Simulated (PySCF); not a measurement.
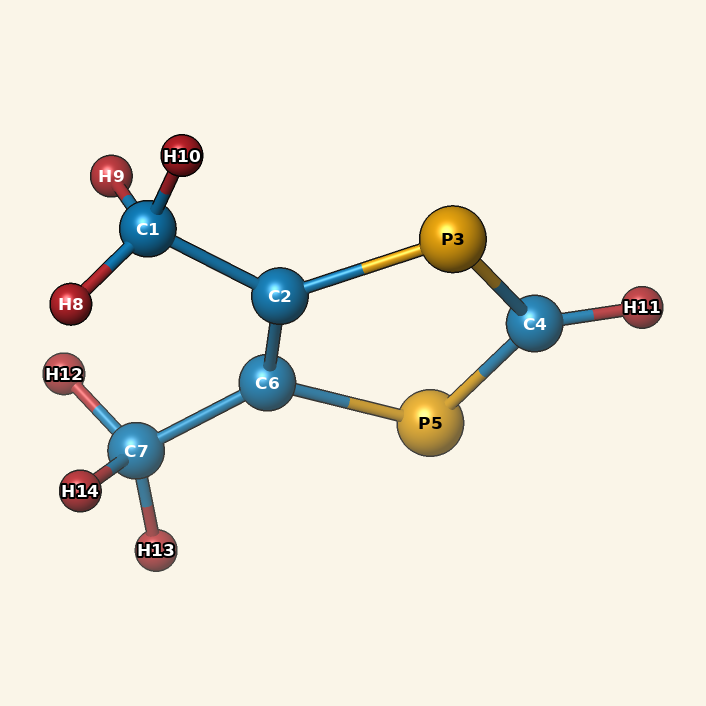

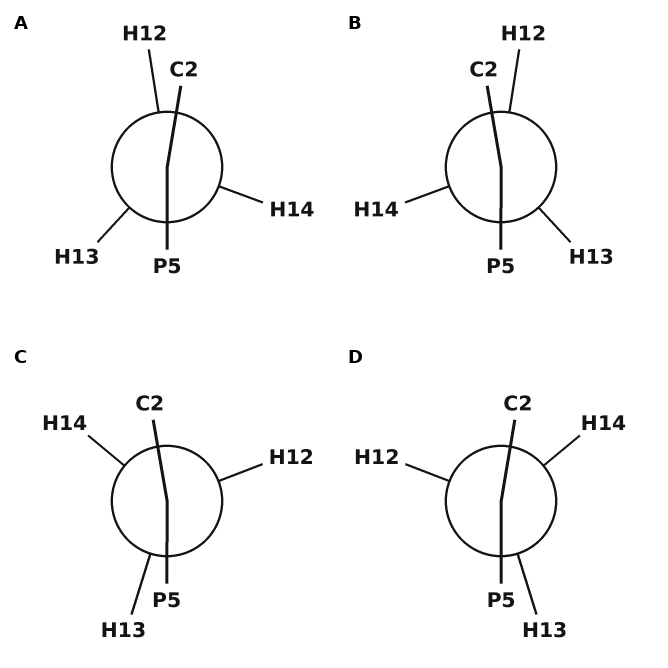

Distant atoms are faded towards the background colour. Bonds that would overlap in a projection are set slightly apart. State: charge −1, singlet. Geometry: a distorted geometry made from a computed GFN2-xTB structure, not a minimum.

Which Newman projection shows the view along C6–C7, with C6 in front?

C. The torsion angle P5–C6–C7–H12 is −111°, anticlinal.

The PBE0/pcSseg-1 NMR shielding run behind this (14 atoms in its input) took 65 s (wall time) on one thread (processor not recorded).
